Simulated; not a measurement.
# CH7BN2Si (SMILES BN[SiH]1CN1): what the fields show

```yaml
atoms:
  - { symbol: B, position_ang: [-0.7396, -2.0871, 1.1661] }
  - { symbol: N, position_ang: [-0.0128, -0.9106, 0.9161] }
  - { symbol: Si, position_ang: [-0.0567, 0.0771, -0.5279] }
  - { symbol: C, position_ang: [0.1008, 1.9205, -0.5783] }
  - { symbol: N, position_ang: [1.3102, 1.0651, -0.8168] }
  - { symbol: H, position_ang: [-0.6158, -2.6555, 2.2244] }
  - { symbol: H, position_ang: [-1.4802, -2.5154, 0.3124] }
  - { symbol: H, position_ang: [0.6077, -0.5736, 1.6510] }
  - { symbol: H, position_ang: [-0.8053, -0.6457, -1.5771] }
  - { symbol: H, position_ang: [0.1564, 2.5714, 0.3072] }
  - { symbol: H, position_ang: [-0.3235, 2.4498, -1.4481] }
  - { symbol: H, position_ang: [1.9359, 1.2489, -1.5950] }
```

Computed with an electronic-structure code, RKS B3LYP/def2-SVP.

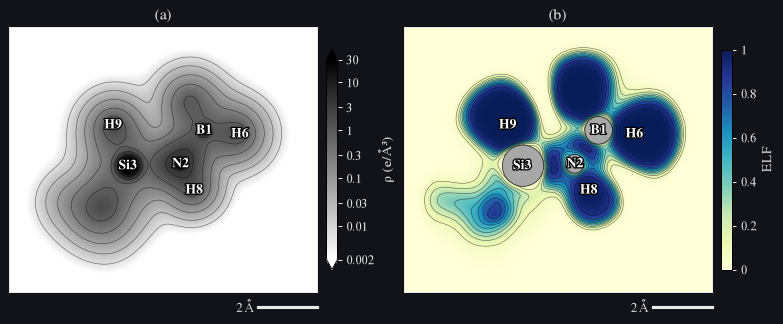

Figure 1. (a) total electron density; (b) ELF on the plane of atoms N2, Si3 and H9. Grey discs cover the atomic cores in the ELF map.

> What do the fields say about this system?

The plane passes through B, N, Si and H nuclei. B–N (1.41 Å): the density is about 1.9 e/Å³ at the midpoint; the ELF peaks at about 0.95 between the atoms; a polar covalent bond. N–H (1.02 Å): the density is about 2.8 e/Å³ at the midpoint; the ELF climbs to about 1 towards the hydrogen, as it does in any bond to H; a covalent bond by its length. B–H (1.21 Å): ρ is about 1.2 e/Å³ halfway; the ELF climbs to about 1 towards the hydrogen; an ordinary covalent bond to hydrogen.

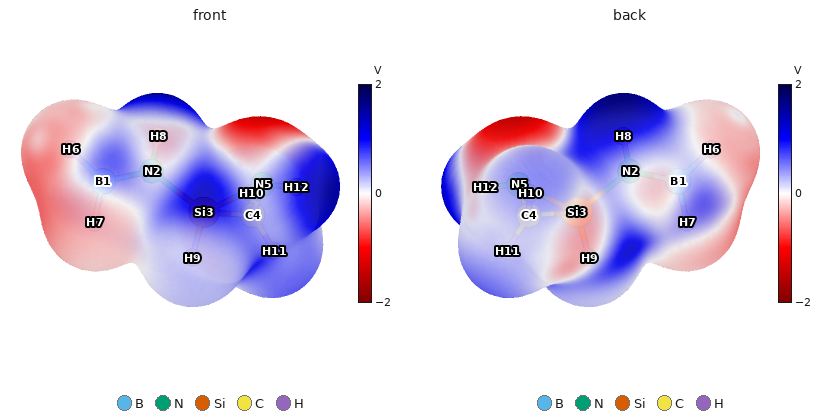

Figure 2. The electrostatic potential painted on the density surface at 0.002 e/bohr³, seen from the front and from behind; the colour scale runs from red (negative) to blue (positive).

> Describe the electrostatic potential map.

The most negative region (about −1.3 V) lies over N5, the most positive (about +1.7 V) over H8. N5 is a likely acceptor of a hydrogen bond.

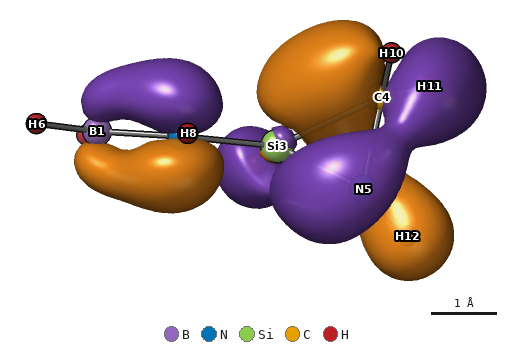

Figure 3. The HOMO−1 at ±0.1 Å⁻³ᐟ² (orange and purple are the two phases), seen from one side.

> Where does this orbital lie, and at what energy?

Its weight (Hirshfeld) is mainly on C4 (about 25 %), N5 (about 25 %), Si3 (about 15 %), N2 (about 10 %) and H11 (about 5 %). Its energy is −7.52 eV.

Time and hardware: the B3LYP/def2-SVP relaxation behind this (12 atoms in its input) took 71 s of wall time on 2 threads of AMD EPYC 7R13 (Zen 3), with a peak memory of 0.25 GiB. Command: `dft run input.yaml --threads 2 --pin off --max-ram 3072MiB --backend cpu --events-out ev --progress --plain --runs-dir out`. The host was shared, so the time is rough. The program was a development build.
